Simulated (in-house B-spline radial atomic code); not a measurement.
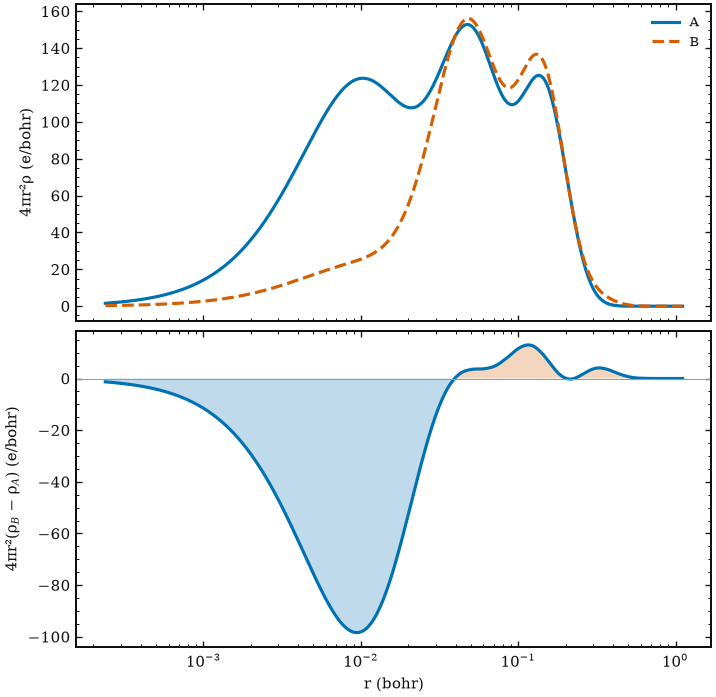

The polonium ion Po⁵⁷⁺ was computed in two configurations: 2s2 2p6 3s2 3p6 3d10 4s1; [Ar] 3d9 (3d3/2: 3, 3d5/2: 6). Computed with an in-house B-spline radial code: Dirac-Hartree-Fock, average of configuration, Fermi nucleus, basis-set limit.

The plot shows both radial densities and the radial density of run B less that of run A; on the logarithmic r axis, areas aren't charges.

Q: Which run is A and which is B? Where does the charge move?

Answer: A is [Ar] 3d9 (3d3/2: 3, 3d5/2: 6); B is 2s2 2p6 3s2 3p6 3d10 4s1. B holds 1.8 electrons more than A where the difference is positive (most at r = 0.12 bohr) and 1.8 electrons fewer where it is negative (most at r = 0.0095 bohr), with no net change. The energy of B less that of A is 185.9 keV.

Of two timed runs behind this, the shorter needed 0.3 s of wall time and the longer 0.32 s, on one thread (processor not recorded).
